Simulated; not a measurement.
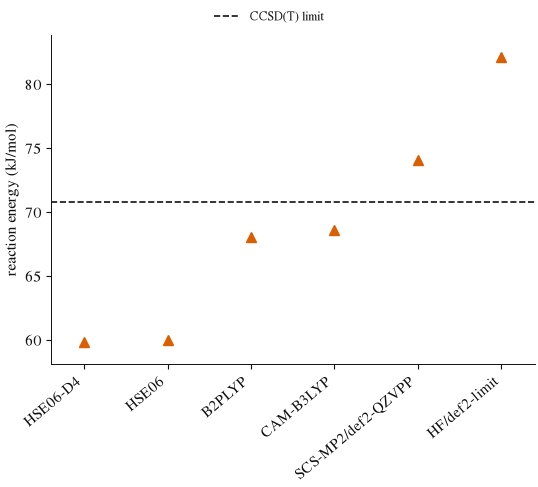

Electronic reaction energy of CH₅BOSi ([SiH3]B1CO1) + CH₄AlClO₂ (C[O][Al]([OH])[Cl]) → CH₂BClO (ClB1CO1) + CH₇AlO₂Si (C[O][Al]([OH])[SiH3]) (SMILES in brackets) at several levels (functionals in def2-TZVPP unless a basis is named), isolated molecules at PBE0-D4 triple-zeta geometries, minima by their frequencies, no zero-point or thermal terms. The line is frozen-core CCSD(T) at the basis limit (MP2 extrapolated from triple and quadruple zeta, plus CCSD(T) less MP2 in a smaller set). B2PLYP holds a correlation term that converges slowly with the basis, so part of the distance to the limit is basis error. No dispersion term is added to HSE06, B2PLYP and CAM-B3LYP. The distance of SCS-MP2/def2-QZVPP to the limit includes basis error.

Question: Which level comes closest to the line (CCSD(T) limit), and which misses most?

Answer: Closest CAM-B3LYP (68.6 kJ/mol), against 70.8 kJ/mol; farthest HF/def2-limit (82.1 kJ/mol).

Question: Give the values.

Answer:
| level | kJ/mol | less CCSD(T) limit |
| --- | --- | --- |
| HSE06-D4 | 59.9 | −10.9 |
| HSE06 | 60.0 | −10.8 |
| B2PLYP | 68.1 | −2.7 |
| CAM-B3LYP | 68.6 | −2.2 |
| SCS-MP2/def2-QZVPP | 74.0 | 3.2 |
| HF/def2-limit | 82.1 | 11.3 |
| CCSD(T) limit | 70.8 | 0.0 |

Note: one conformer of each flexible molecule.
